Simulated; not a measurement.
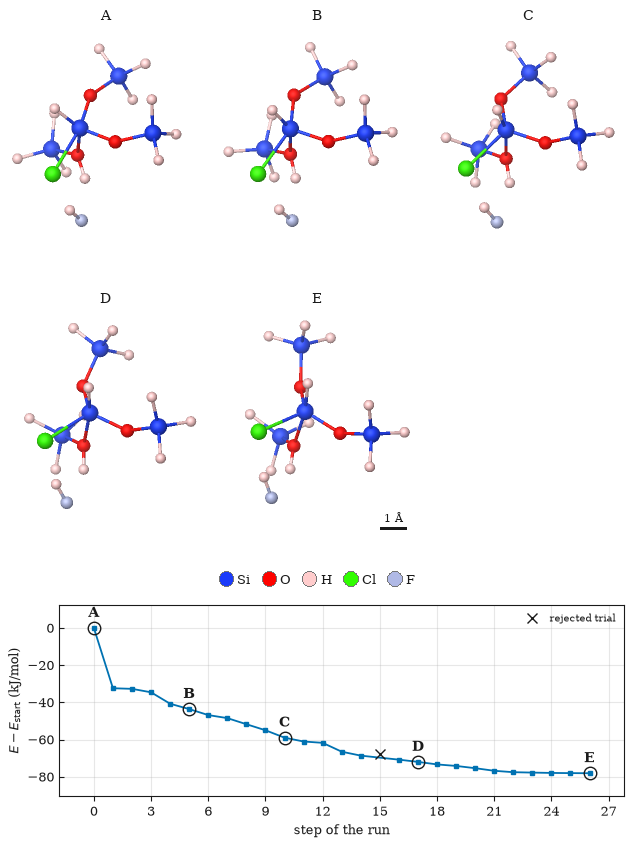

Frames of a constrained relaxation of Si$_{4}$H$_{12}$O$_{3}$ClF, marked on the history of the run. The picture is a ball-and-stick view, seen from a free direction.

The reaction that was planned forms Si1–Cl10, H9–F12, O2–H11 and breaks Si1–O2, H9–Cl10, H11–F12 (atoms numbered from 1 in input order).

Computed with an electronic-structure code, RKS PBE0-D4/def2-SVP. (held fixed: the distance between atoms 1 (Si) and 10 (Cl), the distance between atoms 9 (H) and 12 (F), the distance between atoms 2 (O) and 11 (H), the distance between atoms 1 (Si) and 2 (O), the distance between atoms 9 (H) and 10 (Cl), the distance between atoms 11 (H) and 12 (F), counting from 1; force threshold 0.04 eV/Å; at most 150 steps)

> Describe the path.

The atom that moves furthest after the best rigid fit is an H atom (2.21 Å). By element the largest moves are H 2.21 Å, Si 1.25 Å, F 1.19 Å, Cl 1.02 Å, O 0.82 Å. Among the contacts that change: O–Si 3.279 → 2.592 Å, O–Si 1.617 → 1.677 Å, O–Si 1.674 → 1.725 Å, O–Si 1.641 → 1.685 Å. Among the angles between lasting bonds that change: O–Si–Cl 164.0° → 121.0°, O–Si–H 132.4° → 170.6°, O–Si–Cl 89.7° → 113.6°. Among other motions, groups turn about O–Si by about 70°, O–Si by about 65°, O–Si by about 35°. Over 25 accepted moves (26 points after the start) the energy falls by 78.1 kJ/mol. The largest force component left free by the constraints goes from 0.99 to 0.021 eV/Å. The line search rejected the trial step at point 15 of the run, counted from 0. The run took about 40 s of wall time on a shared GPU. From step 0 to 5: an H atom moves most (0.49 Å), energy −43.6 kJ/mol. From step 5 to 10: an H atom moves most (0.65 Å), energy −15.4 kJ/mol. From step 10 to 17: an H atom moves most (0.81 Å), energy −13.0 kJ/mol. From step 17 to 26: H atoms move most (0.77 Å), energy −6.10 kJ/mol.

Hardware: one NVIDIA H100 GPU, with 4 threads of AMD EPYC 7R13. The host and GPU were shared, and the program was a development build.
